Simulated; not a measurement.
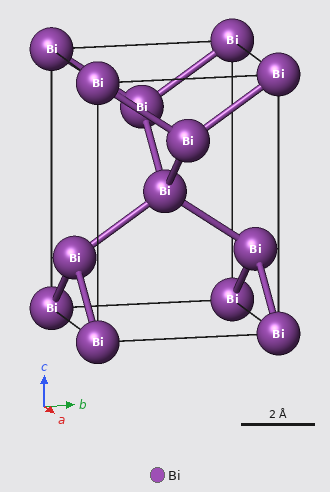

*The structure (ball-and-stick view of the cell 2 times as large as that of the calculation, set on its symmetry axes, seen slightly off an axis). An atom can appear more than once, as a periodic image.*

# Field-gradient calculation, with input and output: Bi

- system: Bi (2 atoms in the cell)
- method: DFT, PBE, all-electron PAW with datasets made for the crystal, scalar-relativistic, no spin polarisation

It belongs to a series of runs on one base structure; here: atom 2 (Bi) moved by [0.08, 0.0, 0.0] Å, crystal datasets. Figures and captions count atoms from 1; the log counts them from 0 in places.

## What the program printed
```
hamiltonian.pseudopotentials.datasets: crystal makes datasets for this crystal and solves the spheres of its atoms anew in each pass: cutoff 240.0 eV, the density's 960.0 eV; recipe 1b5d6951b8e4.33, for an error of 0.50 meV an atom under PBE, 1.0 meV for the cell; an energy difference from a run of another recipe may be off by several times the error for the cell, under r2SCAN by more, where some 0.1 meV an atom stays at smaller errors; Bi in spheres of 1.376 Å, 15 of its electrons in bands
Bi: output.efg is read without spin–orbit coupling, which moves field gradients at and beside such atoms by some per cent and up to a factor of two; PAW files take it under magnetization.noncollinear and magnetization.spin_orbit
Engine: dft, aarch64-unknown-linux-gnu
Pseudopotentials: kind: all_electron
Pseudopotential: Bi, paw, valence charge 15, recommended cutoff 240 eV (normal), crystal/all_electron/pbe/scalar/gaussian/Bi, Koelling and Harmon's equation, gaussian nucleus
Functional definition: PBE
  parameter kappa = 0.804
  parameter beta = 0.06672455060314922
  exchange = pbe_x(kappa = kappa, mu = beta*pi^2/3)
  correlation = pbe_c(beta = beta)
Crystal: 2 atoms, lattice volume = 96.720 Å³
Basis set: ecut = 240 eV, 869 PW (Γ), exchange–correlation on 54×54×54 points (8 copies of the dense FFT grid, shifted against one another)
Bands: 19, of which v1, the nominal top of the filled ones, is band 15 counted from 1 (14 counted from 0)
Symmetry: 8 space group operations
Space group: Imma (ITA 74), of the structure as read, at distance tolerance 4.6e-5 Å
k-points: 171 of 1000
Non-local potential: Bi, projectors of the file, l = 0: 1, l = 1: 1, l = 2: 2
PAW form: soft (Blöchl's): semilocal exchange-correlation on the pseudo side does not see the compensation charge
PAW one-centre angular grid: Bi, 590 points (default); XC on its mesh's 1809 points in the sphere
Initial density: superposition of atomic densities (neutral atoms: chi_scale 0, normalization atom)
Initial wavefunctions: pseudopotential atomic-orbital guess
Functional: x = pbe(κ = 0.804, μ = 0.2195149727645171), c = pbe(β = 0.06672455060314922)
iter 1 solved again at ethr=4.07e-4 eV; its pass at ethr=1.00e-1 eV (dr2=1.22e-1 eV) is discarded
SCF iter   1: F=—  HF=-1171411.578566 eV  |F-HF|=—  |Δ(HF+E_count)|=         —  Δρ=1.02e-2  dr2=1.26e-1  ethr=4.07e-4  ⟨swp⟩=5.7  Hψ=18084  notcnv=0
preconditioner: auto → LDOS  [metal: Δε(μ)=0.036 eV  Ē_g=8.350 eV  σ=0.050 eV  W_gap=0.17  n_scr=14 (ndim 8)  ℏωp=11.9 eV  f_vac=0.125  D(μ)=1.20/eV (n_scr^D=8)  β→1.0]
iter 2 solved again at ethr=1.16e-5 eV; its pass at ethr=4.07e-4 eV (dr2=3.47e-3 eV) is discarded
SCF iter   2: F=—  HF=-1171411.557709 eV  |F-HF|=—  |Δ(HF+E_count)|=   2.09e-2  Δρ=2.04e-3  dr2=3.39e-3  ethr=1.16e-5  ⟨swp⟩=2.9  Hψ=12769  notcnv=0  defer=3
SCF iter   3: F=—  HF=-1171411.559243 eV  |F-HF|=—  |Δ(HF+E_count)|=   1.53e-3  Δρ=4.11e-4  dr2=3.07e-4  ethr=1.13e-5  ⟨swp⟩=3.0  Hψ=6622  notcnv=0  defer=2
SCF iter   4: F=—  HF=-1171411.559372 eV  |F-HF|=—  |Δ(HF+E_count)|=   1.30e-4  Δρ=2.84e-4  dr2=9.31e-5  ethr=1.02e-6  ⟨swp⟩=3.0  Hψ=8124  notcnv=0  defer=4
SCF iter   5: F=—  HF=-1171411.559385 eV  |F-HF|=—  |Δ(HF+E_count)|=   1.32e-5  Δρ=2.96e-4  dr2=1.05e-4  ethr=3.10e-7  ⟨swp⟩=3.0  Hψ=8553  notcnv=0  defer=1
SCF iter   6: F=—  HF=-1171411.559342 eV  |F-HF|=—  |Δ(HF+E_count)|=   4.34e-5  Δρ=2.55e-5  dr2=1.09e-6  ethr=3.10e-7  ⟨swp⟩=3.0  Hψ=6741  notcnv=0  defer=2
SCF iter   7: F=-1171411.559342 eV  HF=-1171411.559342 eV  |F-HF|=1.75e-8  |Δ(HF+E_count)|=   7.99e-8  Δρ=5.88e-6  dr2=4.63e-8  ethr=3.62e-9  ⟨swp⟩=3.0  Hψ=6780  notcnv=0  defer=1
SCF 1 converged in 7 iterations: F = -1171411.559342 eV  dr2 = 4.63e-8
  Residual-converged pass: ⟨swp⟩=4.0  Hψ=9764  notcnv=0  max |occ|·‖R‖ = 5.2e-6 eV (tolerance 5.3e-6 eV)  dr2=4.75e-8  dr2_onsite=2.69e-8  max |Δocc| = 1.8e-8
  greatest PAW one-centre occupation: 0.986 electrons in one spin orbital (limit 2), on the Bi atom at site 0 (counted from 0), in its partial waves of l = 2
SCF converged after 7 iterations
Free energy (F): -1171411.559342 eV
Harris-Foulkes:  -1171411.559342 eV  (|F-HF|=1.75e-8)
Internal energy: -1171411.549668 eV  (E = F + TS)
E sigma→0 (E₀):  -1171411.554505 eV
Entropy (-TS):   -0.009674 eV (-4.837 meV/atom)
Past the cutoff: the bands carry plane waves up to 1.75 times it, of which those up to 1.5 times it add -0.000690 eV an atom, each by itself; the spheres take 0.001183 eV an atom off the energy for waves past 1.75 times it
By the cutoff:   a pressure is off by up to 0.009 GPa (1.2 times the spheres' own share and the shells' term, over an atom's volume, and 0.004 GPa: a bound that held against runs at twice the plane waves)
Past the cutoffs: a stress includes 0.0023 GPa for waves and charges beyond them, in addition to the slope of what the spheres take
In the spheres:  the bands' charges fall short by 6.9e-7 e at most (sound up to 1e-3)
Fermi energy:    8.609681 eV
--- Per-component energies (eV) ---
  E_band       = -247.966463
  E_kinetic    = 278.345423
  E_local      = -3050.558770  (includes V_loc(G=0)·N_el)
  E_nonlocal   = 708.126266
  E_hartree    = 1359.718741
  E_xc         = -161.458599
  E_vxc        = -197.404161  (∫ρ·V_xc dr)
  E_paw        = -1175353.229319  (= ΣΔE_a)
  E_vpaw       = -7908.158519  (= ΣTr[D̂ρ^β])
  E_ewald      = -2394.741569
  E_smearing   = -0.009674  (= −TS)
  E_closure    = 7202.248159  (closes the sum)
  Σ components = -1171411.559342   (vs F -1171411.559342, Δ=0.00e0)
  The terms above E_closure are by the made datasets' own strengths, without shells solved beside the bands.
--- Forces (eV/Å), atoms counted from 1 ---
  atom   1  Bi     0.30243246     0.00000000    -0.00000000
  atom   2  Bi    -0.30243246    -0.00000000     0.00000000
  max |Σ_I F_I| component: 0.00e0 eV/Å
--- Stress (GPa, compression-positive) ---
        0.079385       0.000000      -0.000000
        0.000000       0.074139      -0.927860
       -0.000000      -0.927860       0.074139
  P = ⅓ Tr σ = 0.0759 GPa (0.759 kbar)
--- PAW observables at the nuclei: V_zz in 10²¹ V/m², potentials from the cell's mean, atoms counted from 1 ---
  atom   1  Bi V_zz =    -2.102383   η = 0.0962   by run symmetry: allowed
            electrostatic potential = -17826.000024 V   contact ρ = 17893881.383277 e/Å³
  atom   2  Bi V_zz =    -2.102383   η = 0.0962   by run symmetry: allowed
            electrostatic potential = -17826.000024 V   contact ρ = 17893881.383277 e/Å³
--- Band table (eV; the first three rows and the last of 171) ---
  k-point 0: bands = ["-14.1609", "-14.1458", "-14.1279", "-14.1054", "-14.1046", "-13.9481", "-13.9448", "-13.9423", "-13.9317", "-13.9276", "-3.7333", "0.8053", "7.1474", "7.3707", "7.5747", "9.3303", "9.5176"]
  k-point 1: bands = ["-14.1625", "-14.1479", "-14.1332", "-14.0999", "-14.0978", "-13.9561", "-13.9557", "-13.9322", "-13.9309", "-13.9225", "-3.6721", "0.6531", "7.0743", "7.2659", "7.4486", "9.4945", "9.6334"]
  k-point 2: bands = ["-14.1674", "-14.1497", "-14.1411", "-14.0887", "-14.0861", "-13.9679", "-13.9674", "-13.9333", "-13.9234", "-13.9129", "-3.4948", "0.2526", "6.8723", "7.0137", "7.1915", "9.8377", "10.0160"]
  k-point 170: bands = ["-14.1900", "-14.1778", "-14.0753", "-14.0503", "-14.0366", "-14.0241", "-14.0097", "-13.9933", "-13.8934", "-13.8845", "-2.2503", "-1.5667", "5.3591", "5.8141", "8.6955", "9.7090", "11.4221"]
```

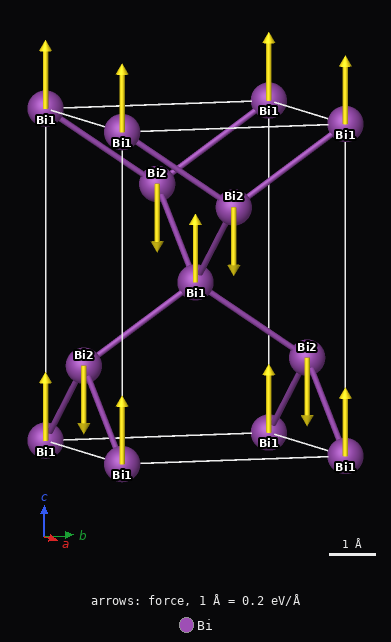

*Forces on the atoms as yellow arrows (ball-and-stick view of the cell 2 times as large as that of the calculation, set on its symmetry axes, seen slightly off an axis; atoms are numbered from 1 in the order of the input).*

The largest act on Bi1, Bi2 (0.30 eV/Å). The geometry is not a stationary point of this energy.

The run was set up as follows.

## Input file
```yaml
crystal:
  lattice:
    - [0.0, 3.6433010368, 3.6433010368]
    - [3.6433010368, 0.0, 3.6433010368]
    - [3.6433010368, 3.6433010368, 0.0]
  atoms:
    - { symbol: Bi, position: [0.0, 0.0, 0.0] }
    - { symbol: Bi, position: [0.2390209457, 0.2609790543, 0.2609790543] }
kpoints:
  mp_grid: { grid: [10, 10, 10] }
scf:
  occupations: { method: fermi_dirac, width: 0.05 }
hamiltonian:
  xc: pbe
  pseudopotentials: { kind: all_electron, datasets: crystal }
output:
  forces: true
  stress: true
  eigenvalues: true
  efg: { contact_densities: true }
```

Run as:
```bash
dft run input.yaml --threads 1 --pin off --max-ram 2048MiB --backend cpu --events-out ev --progress --plain --runs-dir out
```

## Results in brief

```tsv
quantity	value
outcome	converged
space group (tolerance 0.01 Å)	Imma (74)
electrons in bands (core shells apart)	30
free energy	−1171411.5593 eV
Fermi energy	8.610 eV
pressure	0.08 GPa
field gradient V_zz (10²¹ V/m²)	Bi −2.10, Bi −2.10
largest force (length of the vector)	0.302 eV/Å
hardware	1 thread of Arm Neoverse V2, 112 GiB of memory available, shared host
wall time	24 s
peak memory	0.71 GiB
```

The program warns: the field gradients leave out spin–orbit coupling. Spin–orbit coupling is left out, which matters for Bi.
